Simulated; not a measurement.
# GdCu: a line through an energy map

One line of a two-coordinate grid on GdCu (Pm-3m, No. 221; 2 atoms in the cell): length along [111] over the lengths across it is varied, at volume per atom = 20.53 Å³.

Method: DFT PBE, scalar-relativistic, plane waves, PAW.

27 further runs of the same task are left out: 1 that didn't finish, 26 set aside as unsound or not needed.

## (1) Starting point

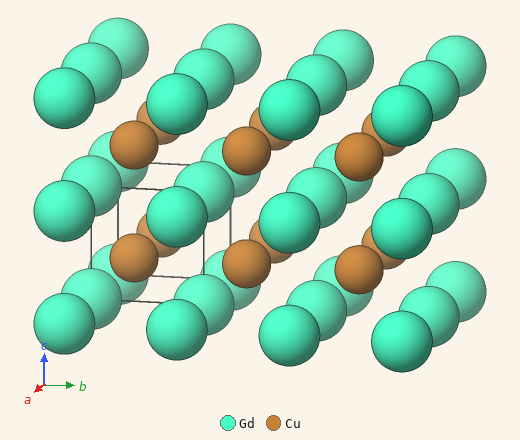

Start, viewed slightly off an axis; gadolinium teal, copper orange. 2×3×2 cells are drawn. Atoms on the faces are drawn again on the opposite ones.

Structure file:

```
CELL_PARAMETERS angstrom
3.51364 0.00000 0.00000
0.00000 3.51364 0.00000
0.00000 0.00000 3.51364
ATOMIC_POSITIONS crystal
Gd 0.00000 0.00000 0.00000
Cu 0.50000 0.50000 0.50000
```

It is the result of an earlier relaxation at this level (volume 21.69 Å³/atom; gap on the mesh: none (metal), site moments up to 7.0 μB).

## (2) The scan

The energy is mapped over volume and the cell's shape.

The axes are (1) volume per atom: 7 values from 18.22 to 25.16 Å³; (2) length along [111] over the lengths across it, relative to the cubic cell: 9 values from 0.786 to 2.062.

Nothing else is relaxed (symmetry fixes all fractional coordinates). Energies count from the relaxed crystal. Points are written as (first, second).

## (3) Grid point (20.53 Å³, 0.786)

input.yaml reads:

```yaml
crystal:
  lattice:
    - [3.4717684958, -0.2672125092, -0.2672125092]
    - [-0.2672125092, 3.4717684958, -0.2672125092]
    - [-0.2672125092, -0.2672125092, 3.4717684958]
  atoms:
    - { symbol: Gd, position: [0.0, 0.0, 0.0], spin: 7.67 }
    - { symbol: Cu, position: [0.5, 0.5, 0.5] }
basis:
  ecutwfc: 420
kpoints:
  mp_grid: { grid: [14, 14, 14] }
hamiltonian:
  xc: pbe
scf:
  occupations: { method: gaussian, width: 0.15 }
output:
  forces: true
  stress: true
  eigenvalues: true
  populations: true
  write_density: true
  write_potential: true
  elf: true
  volumetric_format: npy
magnetization:
  spin_polarized: true
```

Command:

```sh
dft run input.yaml --threads 4 --pin off --max-ram 10240MiB --backend cpu --events-out ev --progress --plain --runs-dir out
```

Log, shortened:

```text
Warning: RAYON_NUM_THREADS=4 ignored (pool sized by the plan → 4); use --threads N
Gd: projections on atomic orbitals take those of the free atom [Kr 4d10] 4f7 5s2 5p6 5d1 6s2, of charge +0.00 (hamiltonian.pseudopotentials.projection_atoms); the dataset's partial waves leave at most 2.5e-4 of an orbital's norm unspanned inside its sphere
[...]
Pseudopotentials: kind: paw
Pseudopotential: Gd, paw, valence charge 18, recommended cutoff 420 eV (normal), Gd.paw
Pseudopotential: Cu, paw, valence charge 19, recommended cutoff 420 eV (normal), Cu.paw
Functional definition: PBE
[...]
Crystal: 2 atoms, lattice volume = 41.064 Å³
Basis set: ecut = 420 eV, 803 PW (Γ), exchange–correlation on 48×48×48 points (8 copies of the dense FFT grid, shifted against one another)
Bands: 27, of which v1, the nominal top of the filled ones, is band 19 counted from 1 (18 counted from 0)
Symmetry: 12 space group operations
Space group: R-3m (ITA 166), of the structure as read, at distance tolerance 3.5e-5 Å
Magnetic group: BNS 166.97 (UNI 1327), of the structure as read, at distance tolerance 3.5e-5 Å
k-points: 288 of 2744
[...]
Starting moments: Σ|m| = 7.67 μB on 1 of 2 sites
[...]
SCF iter   1: F=—  HF=-15959.129274 eV  |F-HF|=—  |Δ(HF+E_count)|=         —  Δρ=1.40e-1 (↑1.32e-1 ↓1.40e-1)  dr2=2.20e1  dr2_m=8.08e-2  M=7.256 μB ∫|m|=7.260 μB  β_m=0.30  ethr=3.10e-3  ⟨swp⟩=4.7  Hψ=53207  notcnv=0
[...]
spin=Collinear: Kerker preconditioning applied to the charge; magnetization (m = ρ↑ − ρ↓) channel mixes plain (no charge-response kernel on spin).
[...]
SCF iter  13: F=-15957.315525 eV  HF=-15957.315525 eV  |F-HF|=6.75e-10  |Δ(HF+E_count)|=   9.65e-9  Δρ=6.21e-6 (↑5.15e-6 ↓6.21e-6)  dr2=1.93e-8  dr2_m=7.02e-9  M=7.330 μB ∫|m|=7.330 μB  ethr=2.70e-10  ⟨swp⟩=10.6  Hψ=111273  notcnv=0
[...]
the search or the solves at the SCF's close seem to have found levels that the self-consistency loop had missed (the run counts 1). By its estimate they hold under 1e-12 electrons; where the run keeps them, the occupations were computed again with them
SCF converged after 13 iterations
Magnetization: 7.3296 μB (22.1648 up, 14.8352 down)
Absolute magnetization: 7.3317 μB (∫|ρ↑−ρ↓|, with the PAW one-centre terms)
Spin contamination: 0.0179 ħ² per cell (⟨S²⟩ above its minimum at these occupations)
Per-site moments (μB) at R_I (Å): [(6.923596648941697, 1.0493233043159305), (0.03145703163987432, 1.0493233043159305)]
Free energy (F): -15957.315525 eV
[...]
E sigma→0 (E₀):  -15957.303275 eV
Entropy (-TS):   -0.024500 eV (-12.250 meV/atom)
Fermi energy:    14.823510 eV
[...]
--- Forces (eV/Å), atoms counted from 1 ---
  atom   1  Gd    -0.00000000     0.00000000    -0.00000000
  atom   2  Cu     0.00000000    -0.00000000     0.00000000
[...]
--- Stress (GPa, compression-positive) ---
        7.388484       8.742001       8.742001
        8.742001       7.388484       8.742001
        8.742001       8.742001       7.388484
  P = ⅓ Tr σ = 7.3885 GPa (73.885 kbar)
--- Band table (eV; the first three rows and the last of 576) ---
[... band rows left out ...]
[...]
--- Löwdin populations: 2 sites ---
  site symbol       q [e]    m [muB]
     0     Gd     18.2820     7.3181
     1     Cu     18.5540    -0.0001
  spilling = 0.004433 (of n_electrons = 37.000000)
```

Run time: 27 s. Hardware: 4 threads of Intel Xeon at 2.70GHz, shared host; peak memory 0.81 GiB.

Site by site:

```
atom  moment in the atom's sphere (μB)  Löwdin electrons
 Gd1                              6.92             18.28
 Cu2                              0.03             18.55
```

The Löwdin counts miss 0.16 of the 37 electrons, which the atomic orbitals do not span, so they are no charges.

Axes a, b and c in the maps are those of this run's conventional cell (a, b, c = 5.288, 5.288, 5.088 Å).

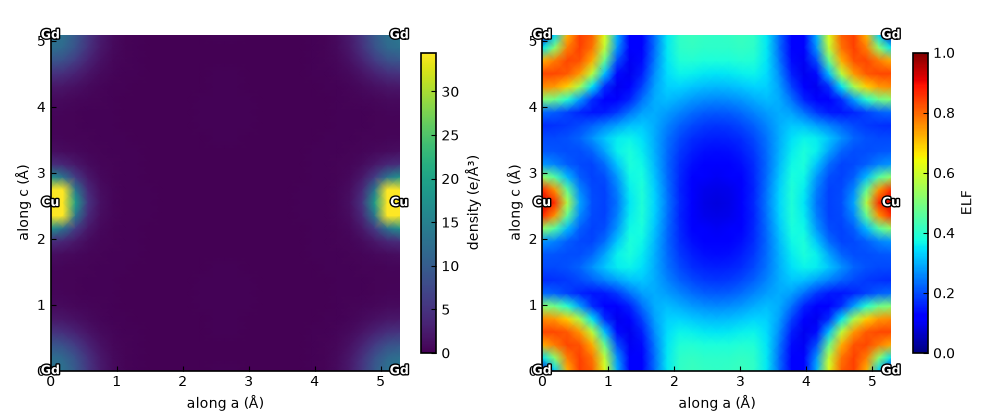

Density (left) and ELF (right) in a lattice plane of the grid's cell (edges 5.29 and 5.09 Å, at 0.000 of the third edge), which holds Gd and Cu. Only atoms in the plane are labelled; the density scale stops at 34.47 e/Å³. Both are smooth fields of the valence electrons: close to the nuclei they are not physical.

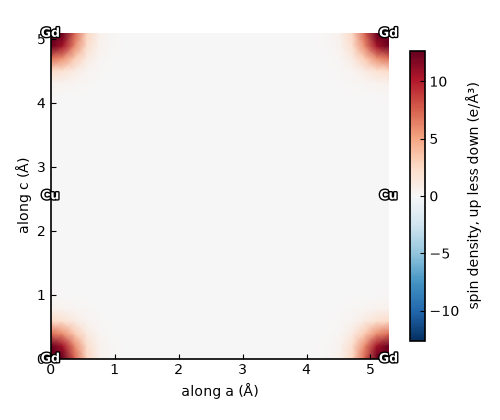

Spin density in a lattice plane of the grid's cell (edges 5.29 and 5.09 Å, at 0.000 of the third edge), which holds Gd and Cu.

On the map this point reads 258 meV/atom.

## (4) Grid point (20.53 Å³, 1.000)

input.yaml reads:

```yaml
crystal:
  lattice:
    - [3.450010502, 0.0, 0.0]
    - [0.0, 3.450010502, 0.0]
    - [0.0, 0.0, 3.450010502]
  atoms:
    - { symbol: Gd, position: [0.0, 0.0, 0.0], spin: 7.67 }
    - { symbol: Cu, position: [0.5, 0.5, 0.5] }
basis:
  ecutwfc: 420
kpoints:
  mp_grid: { grid: [14, 14, 14] }
hamiltonian:
  xc: pbe
scf:
  occupations: { method: gaussian, width: 0.15 }
output:
  forces: true
  stress: true
  eigenvalues: true
  populations: true
magnetization:
  spin_polarized: true
```

Command:

```sh
dft run input.yaml --threads 4 --pin off --max-ram 10240MiB --backend cpu --events-out ev --progress --plain --runs-dir out
```

Log, shortened:

```text
Warning: RAYON_NUM_THREADS=4 ignored (pool sized by the plan → 4); use --threads N
Gd: projections on atomic orbitals take those of the free atom [Kr 4d10] 4f7 5s2 5p6 5d1 6s2, of charge +0.00 (hamiltonian.pseudopotentials.projection_atoms); the dataset's partial waves leave at most 2.5e-4 of an orbital's norm unspanned inside its sphere
[...]
[... 4 set-up lines as earlier in the session ...]
[...]
Crystal: 2 atoms, lattice volume = 41.064 Å³
Basis set: ecut = 420 eV, 799 PW (Γ), exchange–correlation on 48×48×48 points (8 copies of the dense FFT grid, shifted against one another)
Bands: 27, of which v1, the nominal top of the filled ones, is band 19 counted from 1 (18 counted from 0)
Symmetry: 48 space group operations
[...]
Absolute magnetization: 7.1573 μB (∫|ρ↑−ρ↓|, with the PAW one-centre terms)
Spin contamination: 0.0182 ħ² per cell (⟨S²⟩ above its minimum at these occupations)
Per-site moments (μB) at R_I (Å): [(6.975824030024212, 1.2324661544477304), (0.01686584210669589, 1.2324661544477304)]
Free energy (F): -15957.806891 eV
[...]
E sigma→0 (E₀):  -15957.797574 eV
Entropy (-TS):   -0.018635 eV (-9.317 meV/atom)
Fermi energy:    14.910291 eV
[...]
--- Forces (eV/Å), atoms counted from 1 ---
  atom   1  Gd    -0.00000000     0.00000000    -0.00000000
  atom   2  Cu     0.00000000    -0.00000000     0.00000000
[...]
--- Stress (GPa, compression-positive) ---
        3.806280       0.000000      -0.000000
       -0.000000       3.806280       0.000000
        0.000000       0.000000       3.806280
  P = ⅓ Tr σ = 3.8063 GPa (38.063 kbar)
--- Band table (eV; the first three rows and the last of 240) ---
[... band rows left out ...]
[...]
--- Löwdin populations: 2 sites ---
  site symbol       q [e]    m [muB]
     0     Gd     18.2609     7.1584
     1     Cu     18.5920    -0.0065
  spilling = 0.003976 (of n_electrons = 37.000000)
```

It took 13 s on 4 threads of Intel Xeon at 2.70GHz, shared host; peak memory 0.58 GiB.

On the map this point reads 13 meV/atom.

## (5) Grid point (20.53 Å³, 1.273)

input.yaml: that of step 4 with these lines changed.

```diff
@@ -2,5 +2,5 @@
   lattice:
-    - [3.450010502, 0.0, 0.0]
-    - [0.0, 3.450010502, 0.0]
-    - [0.0, 0.0, 3.450010502]
+    - [3.4729655043, 0.2895818039, 0.2895818039]
+    - [0.2895818039, 3.4729655043, 0.2895818039]
+    - [0.2895818039, 0.2895818039, 3.4729655043]
   atoms:
```

Command:

```sh
dft run input.yaml --threads 4 --pin off --max-ram 10240MiB --backend cpu --events-out ev --progress --plain --runs-dir out
```

Log, shortened:

```text
[...]
SCF converged after 14 iterations
Magnetization: 7.2669 μB (22.1335 up, 14.8665 down)
Absolute magnetization: 7.2754 μB (∫|ρ↑−ρ↓|, with the PAW one-centre terms)
Spin contamination: 0.0170 ħ² per cell (⟨S²⟩ above its minimum at these occupations)
Per-site moments (μB) at R_I (Å): [(6.997339781559751, 1.1757528717420116), (0.028537178774283432, 1.1757528717420116)]
Free energy (F): -15957.541979 eV
[...]
E sigma→0 (E₀):  -15957.530457 eV
Entropy (-TS):   -0.023043 eV (-11.522 meV/atom)
Fermi energy:    14.878756 eV
[...]
--- Forces (eV/Å), atoms counted from 1 ---
  atom   1  Gd     0.00000000     0.00000000     0.00000000
  atom   2  Cu    -0.00000000    -0.00000000     0.00000000
[...]
--- Stress (GPa, compression-positive) ---
        6.215195      -3.254156      -3.254156
       -3.254156       6.215195      -3.254156
       -3.254156      -3.254156       6.215195
  P = ⅓ Tr σ = 6.2152 GPa (62.152 kbar)
--- Band table (eV; the first three rows and the last of 576) ---
  k-point 0 ↑: bands = ["-98.1891", "-55.5892", "-55.5892", "-55.4758", "-30.0786", "-7.3335", "-7.3335", "-7.2504", "8.2234", "10.4232", "10.4232", "10.4303", "10.5054", "10.5054", "10.5056", "10.5103", "10.9457", "10.9457", "11.4837", "11.4837", "11.9258", "15.3468", "15.3468", [...]
--- Löwdin populations: 2 sites ---
  site symbol       q [e]    m [muB]
     0     Gd     18.2729     7.2686
     1     Cu     18.5838    -0.0085
  spilling = 0.003874 (of n_electrons = 37.000000)
```

Run time: 29 s. Hardware: 4 threads of Intel Xeon at 2.70GHz, shared host; peak memory 0.8 GiB.

On the map this point reads 145 meV/atom.

(Part 1 of 2 ends here.)
